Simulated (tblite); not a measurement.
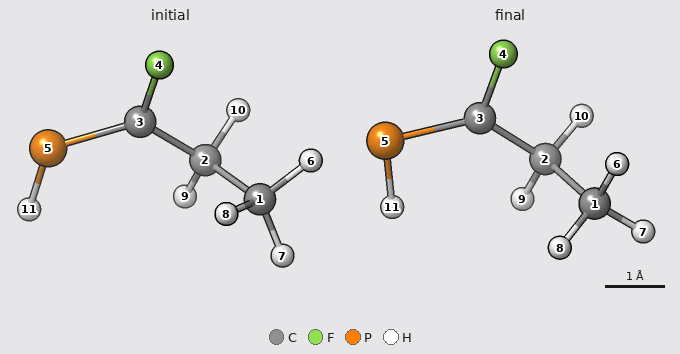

The structure of C₃H₆FP before (left) and after (right) a relaxation, at one scale.

The picture is a ball-and-stick view, seen at a tilt.

These are results of GFN2-xTB geometry optimisation, gas phase (tblite), not measurements. 

### Describe what moved and what it gained.

The atom that moves furthest after the best rigid fit is H6 (0.78 Å). By element the largest moves are H 0.78 Å, F 0.42 Å, P 0.28 Å, C 0.14 Å. Some distances before and after: P5–H11 1.461 → 1.397 Å, C2–H10 1.136 → 1.093 Å, C1–H6 1.128 → 1.087 Å, C1–C2 1.492 → 1.531 Å. Among the angles between lasting bonds that change: C3–P5–H11 121.2° → 94.2°, C2–C3–P5 120.7° → 130.6°, F4–C3–P5 122.2° → 116.8°. Groups turn about C1–C2 by about 45°. The energy falls by 22.3 kcal/mol in 82 geometry steps.
